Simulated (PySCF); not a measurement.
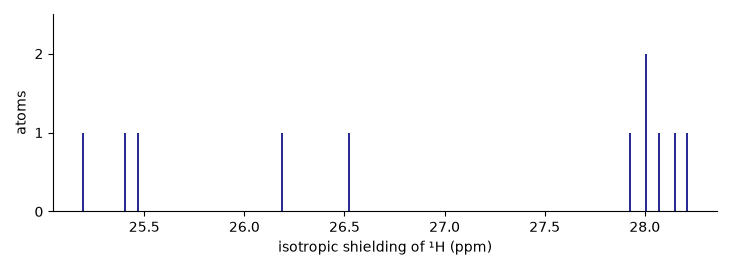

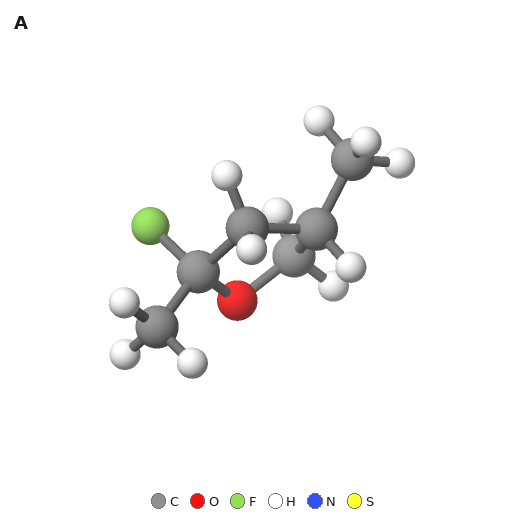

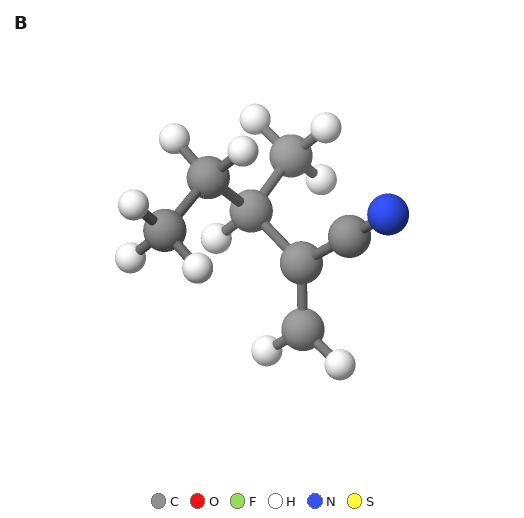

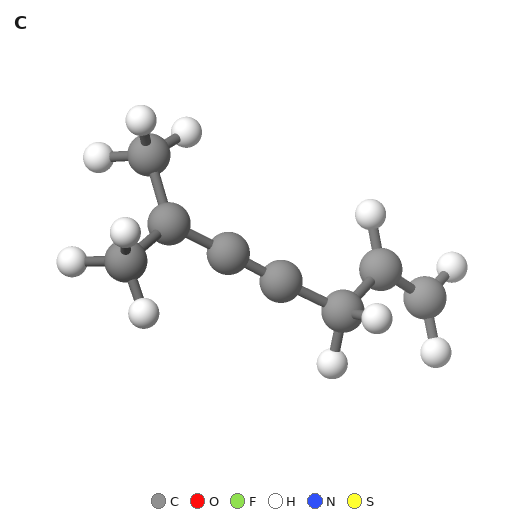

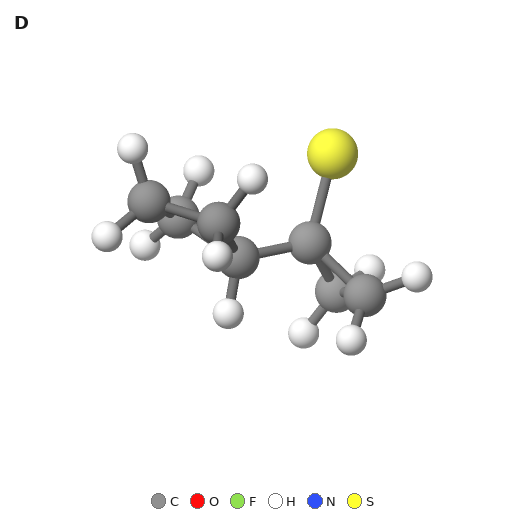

The sticks are computed shieldings of one of the molecules, for one fixed geometry (GFN2-xTB) with near-equal lines merged to their mean. Low shielding means a high chemical shift. Method: GIAO PBE0/pcSseg-1 NMR shielding, non-relativistic, gas phase (PySCF 2.14.0).

**Match the spectrum to a structure.**

C, `C=CCC#C[C+](C)C`. Its 11 H atoms give lines at 25.20, 25.41, 25.47, 26.19, 26.52, 27.93, 28.01 (2 atoms), 28.07, 28.15, 28.21 ppm.

Timing: 4 timed runs behind this (PBE0/pcSseg-1 NMR shielding; inputs of 19 atoms) took 26 to 40 s of wall time each, on one thread of AMD EPYC 9R14 or Intel Xeon Platinum 8488C. The hosts were shared, so the times are rough.
